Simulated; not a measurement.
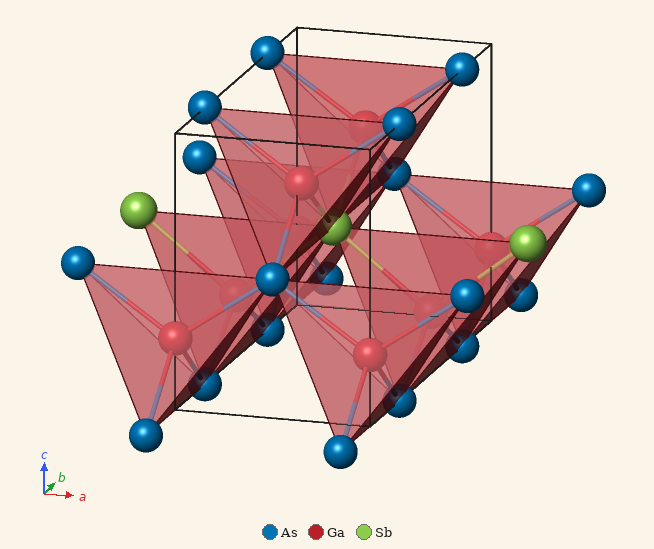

An orthographic polyhedral view of the structure, slightly off an axis. The conventional unit cell is outlined; an atom on or near a face, edge or corner is repeated at each equivalent position. Some neighbours outside the box are added.

Ga₄SbAs₃, space group Pmm2 (No. 25), a = 4.094 Å, b = 8.187 Å, c = 5.773 Å, α = 90.00°, β = 90.00°, γ = 90.00°. The model was built from a structure type filled with these elements by a generator (whether the compound takes this form wasn't checked). Earlier steps of the study, as a rule a relaxation of our own, may have changed the cell and positions, so they can lie some per cent off the listed ones. The program was used for an electronic-structure calculation on it.

This one geometry was computed with an electronic-structure code (DFT, plane waves, PAW) at three levels of theory: PBE with spin-orbit coupling, r2SCAN and HSE06. It was relaxed beforehand with r2SCAN.

### Which level gives the highest pressure at this volume, and what does that say about its equilibrium volume?

Highest: PBE with spin-orbit coupling (2.6 GPa), which points to the largest equilibrium volume. Lowest, with the smallest volume: r2SCAN (0.0 GPa). Levels within 0.5 GPa of each other can't be told apart.

### How does the band gap change with the level of theory?

PBE with spin-orbit coupling: a gap of 0.05 eV, direct; r2SCAN: a gap of 0.48 eV, direct; HSE06: a gap of 0.87 eV, direct.

### Collect the results in a table.

| level | cutoff (eV) | k-mesh of the run's cell | gap (eV) | pressure (GPa) |
| --- | --- | --- | --- | --- |
| PBE with spin-orbit coupling | 420 | 6×4×4 | 0.05 | 2.6 |
| r2SCAN | 500 | 6×4×4 | 0.48 | 0.0 |
| HSE06 | 420 | 4×2×4 | 0.87 | 0.5 |

Gaps are taken on the k-mesh, the band path or extra points of each run.

Timing: 3 timed runs behind this (inputs of 8 atoms) took 22 s to 3.6 min of wall time each, on 4 threads of Intel Xeon Platinum 8488C (Sapphire Rapids). For example: r2SCAN single point, 22 s; HSE06 single point, 3.6 min. Launch command: `dft run input.yaml --threads 4 --pin off --max-ram 6451MiB --backend cpu --events-out ev --progress --plain --runs-dir out`. The times give a sense of scale, and aren't a controlled comparison. The hosts were shared with other jobs. The program was a development build.
